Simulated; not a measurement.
**Run report: CH₆LiNSi, geometry relaxation (part 2 of 2)**

CH₆LiNSi; RKS PBE-D4/def2-SVP.

Geometry of the input (Å):
```
Li -1.5049  -1.2264  -1.0161
N  -0.3932  0.0156  -0.4311
C  0.0664  1.3702  -0.6049
Si 0.2208  -1.0166  0.7399
H  1.5017  -0.9238  1.3457
H  -0.0890  1.9998  0.2855
H  1.1386  1.4379  -0.8481
H  -0.6174  -2.2721  0.4561
H  -0.0062  -0.7078  2.1912
H  1.6504  -1.4658  0.6539
```

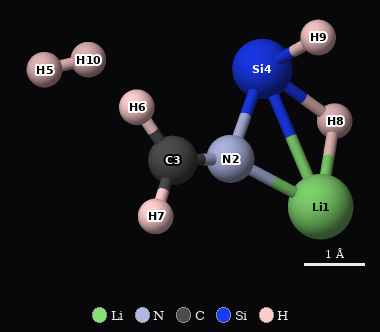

**Figure 1.** The geometry at step 24 of the log (ball-and-stick view, seen at a tilt; atoms are numbered from 1 in the order of the input).

### Trajectory as extended XYZ, continued
```
10
Properties=species:S:1:pos:R:3:forces:R:3 step=7 energy=-10692.22668
Li   -1.4459   -1.2912   -1.2035    0.1651   0.0319  -0.0612
N    -0.2005   -0.1095   -0.4920    0.2053  -0.0042   0.1984
C     0.3848    1.0622   -0.3109   -0.0123   0.3279  -0.1281
Si    0.0189   -1.2953    0.8083   -0.9015  -0.7583  -0.1201
H     1.9834   -0.2268    1.0756   -0.1678  -0.4533  -0.4325
H     0.2465    1.6766    0.6208    0.4339  -0.4637  -0.1354
H     0.8222    1.6212   -1.1838   -0.3002  -0.1398   0.2722
H    -1.2189   -2.2398    0.3623   -0.1416   0.2565   0.1034
H    -0.2770   -0.8193    2.2141   -0.2328   0.0106   0.0070
H     1.6538   -1.1671    0.8811    0.9520   1.1924   0.2963
10
Properties=species:S:1:pos:R:3:forces:R:3 step=9 energy=-10692.99697
Li   -1.3781   -1.3149   -1.2491    0.0219  -0.0441  -0.0914
N    -0.1681   -0.1698   -0.4591    0.0731   0.0991   0.1548
C     0.3741    1.0033   -0.3105   -0.1451   0.1461   0.7856
Si   -0.0704   -1.4753    0.8117   -0.1613  -0.1411   0.1129
H     2.1039   -0.0818    0.9275    0.0684  -0.1926   0.0216
H     0.4936    1.4819    0.7217    0.1681  -0.3634  -0.8140
H     0.6738    1.6251   -1.1807   -0.1465   0.0551  -0.0243
H    -1.4598   -2.1371    0.3721   -0.0445   0.1536  -0.0158
H    -0.4637   -0.8546    2.1637   -0.1507  -0.0579  -0.1641
H     1.8621   -0.8658    0.9746    0.3167   0.3451   0.0347
10
Properties=species:S:1:pos:R:3:forces:R:3 step=11 energy=-10693.13150
Li   -1.3875   -1.3278   -1.2839   -0.0489  -0.0732  -0.0668
N    -0.2022   -0.1939   -0.4447    0.4032   0.3834   0.2372
C     0.3571    0.9683   -0.3266   -0.3727   0.5475   0.5337
Si   -0.1446   -1.5313    0.8243   -0.1090  -0.3367  -0.2406
H     2.4035   -0.0465    0.9216   -0.1608  -0.6029   0.2493
H     0.6480    1.3826    0.7107   -0.0439  -0.2682  -1.1597
H     0.4236    1.6768   -1.2100    0.1020  -0.4141   0.5509
H    -1.5882   -2.0529    0.3296    0.1001  -0.0102   0.0108
H    -0.6695   -0.8921    2.0970   -0.1235   0.1838   0.1468
H     2.1272   -0.7722    1.1541    0.2534   0.5906  -0.2616
10
Properties=species:S:1:pos:R:3:forces:R:3 step=13 energy=-10693.20666
Li   -1.4059   -1.3239   -1.2889   -0.0289  -0.0381  -0.0676
N    -0.2214   -0.1907   -0.4338    0.3081   0.3792   0.1871
C     0.3266    0.9775   -0.3192   -0.3191  -0.0533   0.1981
Si   -0.1784   -1.5455    0.8231   -0.0066  -0.0731   0.0311
H     2.4851   -0.0536    0.9733    0.1539   0.2299  -0.0195
H     0.6486    1.3889    0.6780    0.0483  -0.0916  -0.4123
H     0.4304    1.6611   -1.1973   -0.0032  -0.1275   0.1348
H    -1.6010   -2.0767    0.3109   -0.0042   0.0175   0.0086
H    -0.7033   -0.8761    2.1045   -0.0731   0.0008  -0.0820
H     2.1865   -0.7499    1.1215   -0.0753  -0.2438   0.0219
10
Properties=species:S:1:pos:R:3:forces:R:3 step=15 energy=-10693.24965
Li   -1.4231   -1.3166   -1.2989   -0.0126  -0.0040   0.0036
N    -0.2596   -0.1761   -0.4013    0.0441   0.0500   0.0255
C     0.2726    0.9927   -0.3252    0.0109  -0.0066   0.0272
Si   -0.2068   -1.5506    0.8404   -0.0127   0.0114   0.0506
H     2.7067   -0.0891    1.0733   -0.0425  -0.0924   0.0098
H     0.7093    1.3978    0.6168    0.0159   0.0252  -0.0468
H     0.3234    1.6628   -1.2120   -0.0259   0.0019   0.0010
H    -1.6087   -2.0885    0.2811   -0.0254  -0.0480  -0.0096
H    -0.8255   -0.8799    2.0798   -0.0229  -0.0213  -0.0483
H     2.2791   -0.7415    1.1180    0.0711   0.0839  -0.0130
10
Properties=species:S:1:pos:R:3:forces:R:3 step=17 energy=-10693.25605 accepted=F
Li   -1.5109   -1.2734   -1.2465    0.0141   0.0325  -0.0116
N    -0.3090   -0.1536   -0.3704    0.2234   0.0092  -0.0770
C     0.2429    1.0067   -0.3251   -0.0723   0.0268  -0.0840
Si   -0.2178   -1.5255    0.8848   -0.0350   0.0498  -0.0261
H     2.9117   -0.1619    1.0571    0.0379   0.0455   0.0083
H     0.7092    1.4387    0.5891    0.0690  -0.0683   0.0464
H     0.2802    1.6616   -1.2247   -0.0767   0.0131  -0.0005
H    -1.5220   -2.1989    0.2278   -0.0338  -0.0594   0.0188
H    -1.0251   -0.8468    1.9925   -0.0963  -0.0199   0.1533
H     2.4080   -0.7358    1.1875   -0.0303  -0.0292  -0.0275
10
Properties=species:S:1:pos:R:3:forces:R:3 step=19 energy=-10693.26770
Li   -1.5138   -1.2488   -1.2402    0.0085   0.0060  -0.0020
N    -0.2843   -0.1647   -0.3582   -0.0189   0.0462  -0.0097
C     0.2638    0.9982   -0.3237   -0.0092  -0.0670   0.0036
Si   -0.2446   -1.5252    0.9111    0.0069   0.0094   0.0452
H     2.9263   -0.1279    1.0647   -0.0030  -0.0059  -0.0021
H     0.7565    1.4172    0.5830    0.0103   0.0093   0.0072
H     0.2755    1.6524   -1.2238   -0.0046   0.0104  -0.0001
H    -1.5216   -2.2183    0.2124    0.0028   0.0040   0.0142
H    -1.0975   -0.8711    2.0173   -0.0034  -0.0156  -0.0519
H     2.4068   -0.7009    1.1296    0.0106   0.0033  -0.0044
10
Properties=species:S:1:pos:R:3:forces:R:3 step=21 energy=-10693.27104
Li   -1.5628   -1.2178   -1.1954    0.0104  -0.0176   0.0106
N    -0.3035   -0.1587   -0.3293    0.0145   0.1037  -0.0775
C     0.2626    0.9946   -0.3097    0.0041  -0.0846   0.0058
Si   -0.2716   -1.5004    0.9686   -0.0862   0.0154   0.0908
H     3.0218   -0.1343    1.0166    0.0049  -0.0084  -0.0017
H     0.7866    1.4098    0.5821   -0.0011  -0.0085   0.0146
H     0.2667    1.6462   -1.2122   -0.0203   0.0150   0.0021
H    -1.4407   -2.2993    0.1754    0.0308   0.0569   0.0472
H    -1.2815   -0.8430    1.9458    0.0465  -0.0781  -0.0862
H     2.4896   -0.6861    1.1301   -0.0035   0.0062  -0.0057
10
Properties=species:S:1:pos:R:3:forces:R:3 step=22 energy=-10693.27321
Li   -1.5531   -1.2293   -1.1952    0.0060  -0.0101   0.0081
N    -0.3077   -0.1533   -0.3296    0.0069   0.0509  -0.0683
C     0.2628    0.9969   -0.3096   -0.0268  -0.0151   0.0156
Si   -0.2754   -1.4910    0.9755   -0.0198  -0.0260   0.0468
H     3.0365   -0.1467    1.0128   -0.0061  -0.0177  -0.0006
H     0.7869    1.4115    0.5826    0.0088  -0.0200   0.0121
H     0.2581    1.6553   -1.2074   -0.0016  -0.0017  -0.0050
H    -1.4350   -2.2996    0.1833    0.0281   0.0428   0.0178
H    -1.2995   -0.8440    1.9330   -0.0028  -0.0194  -0.0195
H     2.4936   -0.6886    1.1267    0.0074   0.0163  -0.0071
10
Properties=species:S:1:pos:R:3:forces:R:3 step=24 energy=-10693.27905
Li   -1.5397   -1.2696   -1.1380   -0.0067   0.0250  -0.0233
N    -0.3256   -0.1334   -0.3148    0.0071   0.0120   0.0431
C     0.2555    1.0075   -0.2780    0.0024  -0.0341   0.0081
Si   -0.3196   -1.4197    1.0872   -0.1657   0.1134  -0.0445
H     3.1542   -0.2180    0.9027   -0.1339  -0.1114   0.0355
H     0.7925    1.3935    0.6207    0.0058   0.0045  -0.0011
H     0.2527    1.6874   -1.1615   -0.0065  -0.0275   0.0122
H    -1.2883   -2.3634    0.1874    0.0557  -0.0172   0.0680
H    -1.5656   -0.7939    1.7869    0.1051  -0.0713  -0.0597
H     2.5510   -0.6793    1.0794    0.1368   0.1065  -0.0382
10
Properties=species:S:1:pos:R:3:forces:R:3 step=26 energy=-10693.28552
Li   -1.5622   -1.2640   -1.0969    0.0208   0.0360   0.0052
N    -0.3397   -0.1133   -0.2927   -0.0306   0.0058  -0.0280
C     0.2585    1.0178   -0.2708    0.0126  -0.0346   0.0207
Si   -0.3442   -1.3795    1.1239    0.0204   0.0083  -0.0190
H     3.1791   -0.2546    0.8689   -0.0391  -0.0354   0.0099
H     0.8116    1.4052    0.6184   -0.0050  -0.0119  -0.0023
H     0.2597    1.6851   -1.1625   -0.0106   0.0129  -0.0036
H    -1.1969   -2.3895    0.1894    0.0198  -0.0215   0.0291
H    -1.6604   -0.8196    1.7204   -0.0308   0.0106  -0.0002
H     2.5617   -0.6765    1.0740    0.0426   0.0299  -0.0118
10
Properties=species:S:1:pos:R:3:forces:R:3 step=28 energy=-10693.29274
Li   -1.6287   -1.2514   -0.9515    0.0373   0.0097   0.1317
N    -0.3678   -0.0615   -0.2518   -0.0455   0.0608  -0.0832
C     0.2579    1.0518   -0.2549    0.0916  -0.1604   0.0212
Si   -0.3804   -1.2730    1.2325   -0.5336  -0.0354  -0.0944
H     3.2493   -0.3620    0.7799   -0.1379  -0.0803   0.0625
H     0.8688    1.4175    0.6077   -0.0444  -0.0054  -0.0116
H     0.2461    1.7117   -1.1516   -0.0292   0.0614   0.0033
H    -0.9600   -2.4336    0.2341    0.1878   0.0966   0.0360
H    -1.9221   -0.9013    1.4593    0.3298  -0.0191  -0.0060
H     2.6040   -0.6869    1.0683    0.1441   0.0722  -0.0596
10
Properties=species:S:1:pos:R:3:forces:R:3 step=30 energy=-10693.32987
Li   -1.7378   -1.2071   -0.7576   -0.0977  -0.0568  -0.0735
N    -0.4166   -0.0059   -0.2397   -0.1476  -0.0253  -0.1089
C     0.2637    1.0691   -0.2760    0.0007   0.0418   0.0930
Si   -0.4574   -1.1932    1.2699   -0.0886  -0.1082   0.1261
H     3.3001   -0.4517    0.7694   -0.1051  -0.0551   0.0523
H     0.9092    1.4196    0.5670    0.0307  -0.0344  -0.0018
H     0.2316    1.7371   -1.1674    0.0282   0.0094  -0.0216
H    -0.7084   -2.4217    0.2345    0.0115   0.2102   0.0971
H    -2.0633   -1.0188    1.2812    0.2652  -0.0287  -0.1164
H     2.6461   -0.7163    1.0907    0.1027   0.0471  -0.0462
10
Properties=species:S:1:pos:R:3:forces:R:3 step=32 energy=-10693.34342
Li   -1.7553   -1.2152   -0.7540   -0.0605  -0.0419  -0.0279
N    -0.4484    0.0082   -0.2464   -0.0573  -0.0172  -0.0813
C     0.2572    1.0667   -0.2764    0.0270   0.0932   0.0195
Si   -0.4592   -1.1678    1.2726   -0.0299  -0.0795   0.1246
H     3.2965   -0.4663    0.7683   -0.0462  -0.0306   0.0240
H     0.9216    1.3868    0.5641    0.0165  -0.0240  -0.0044
H     0.2378    1.7466   -1.1600    0.0073   0.0005  -0.0077
H    -0.6678   -2.3978    0.2515   -0.0005   0.1052   0.0249
H    -2.0551   -1.0363    1.2591    0.0972  -0.0273  -0.0536
H     2.6400   -0.7137    1.0933    0.0462   0.0215  -0.0181
10
Properties=species:S:1:pos:R:3:forces:R:3 step=34 energy=-10693.34738
Li   -1.7748   -1.2250   -0.7599    0.0505   0.0233   0.0753
N    -0.4739    0.0264   -0.2508   -0.0359   0.0342  -0.0001
C     0.2464    1.0773   -0.2804    0.0480  -0.0441  -0.0383
Si   -0.4589   -1.1458    1.2813   -0.0149  -0.0369  -0.0050
H     3.2983   -0.4960    0.7745   -0.0080  -0.0144   0.0060
H     0.9357    1.3704    0.5510   -0.0369   0.0059  -0.0145
H     0.2358    1.7597   -1.1629   -0.0175   0.0030   0.0195
H    -0.6272   -2.3717    0.2589    0.0017   0.0283  -0.0045
H    -2.0510   -1.0669    1.2552    0.0043  -0.0047  -0.0375
H     2.6369   -0.7173    1.1050    0.0088   0.0055  -0.0008
10
Properties=species:S:1:pos:R:3:forces:R:3 step=36 energy=-10693.35076
Li   -1.7874   -1.2087   -0.7224    0.0144  -0.0106   0.0030
N    -0.4989    0.0574   -0.2447    0.0220  -0.0272   0.0189
C     0.2370    1.0958   -0.2995   -0.0620   0.0279   0.0306
Si   -0.4524   -1.1209    1.2900   -0.0233   0.0116  -0.0153
H     3.2961   -0.5733    0.7911   -0.0225  -0.0132   0.0126
H     0.9318    1.3978    0.5230    0.0236  -0.0203  -0.0200
H     0.2109    1.7756   -1.1833    0.0048  -0.0073  -0.0071
H    -0.5406   -2.3430    0.2592   -0.0033   0.0260  -0.0067
H    -2.0515   -1.1251    1.2313    0.0235   0.0063  -0.0071
H     2.6222   -0.7446    1.1274    0.0228   0.0068  -0.0090
10
Properties=species:S:1:pos:R:3:forces:R:3 step=38 energy=-10693.35175
Li   -1.7831   -1.2125   -0.7188    0.0049  -0.0053  -0.0053
N    -0.5082    0.0669   -0.2434    0.0035   0.0175   0.0384
C     0.2204    1.1102   -0.3052    0.0058  -0.0235  -0.0053
Si   -0.4446   -1.1098    1.2919   -0.0193   0.0107  -0.0420
H     3.2997   -0.6128    0.8054   -0.0210  -0.0101   0.0123
H     0.9350    1.4061    0.5026   -0.0097   0.0046  -0.0042
H     0.1826    1.7888   -1.1895   -0.0043   0.0012   0.0015
H    -0.5132   -2.3269    0.2552    0.0006  -0.0024   0.0075
H    -2.0435   -1.1359    1.2292    0.0188   0.0014   0.0072
H     2.6221   -0.7631    1.1445    0.0206   0.0058  -0.0101
10
Properties=species:S:1:pos:R:3:forces:R:3 step=40 energy=-10693.35235
Li   -1.7729   -1.2199   -0.7170    0.0028  -0.0007   0.0091
N    -0.5201    0.0831   -0.2438    0.0094   0.0055   0.0051
C     0.2001    1.1311   -0.3182   -0.0087  -0.0008   0.0033
Si   -0.4256   -1.0939    1.2866   -0.0025   0.0098  -0.0068
H     3.3038   -0.6794    0.8305   -0.0137  -0.0044   0.0091
H     0.9234    1.4344    0.4794   -0.0077   0.0017  -0.0069
H     0.1411    1.8101   -1.2013    0.0059  -0.0081   0.0057
H    -0.4790   -2.3110    0.2510   -0.0018  -0.0059  -0.0071
H    -2.0223   -1.1488    1.2366    0.0023   0.0002  -0.0019
H     2.6187   -0.7946    1.1682    0.0141   0.0028  -0.0094
```

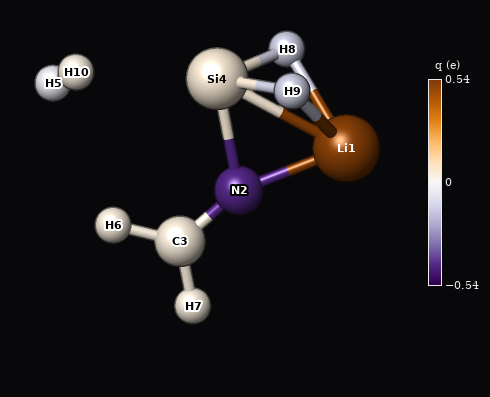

**Figure 2.** Mulliken charges, as the colour of each atom (ball-and-stick view, seen at a tilt; atoms are numbered from 1 in the order of the input). By element: Li +0.52, N −0.43, C +0.04, Si +0.05 and H −0.13 to +0.04 e.

The run behind this (10 atoms in its input) needed 74 s of wall time on 2 threads of Arm Neoverse V2. The command was `dft run in.yaml --threads 2 --pin off --events-out ev --progress --plain --max-ram 4352MiB`. The host was shared, so the time is rough. The program was a development build.
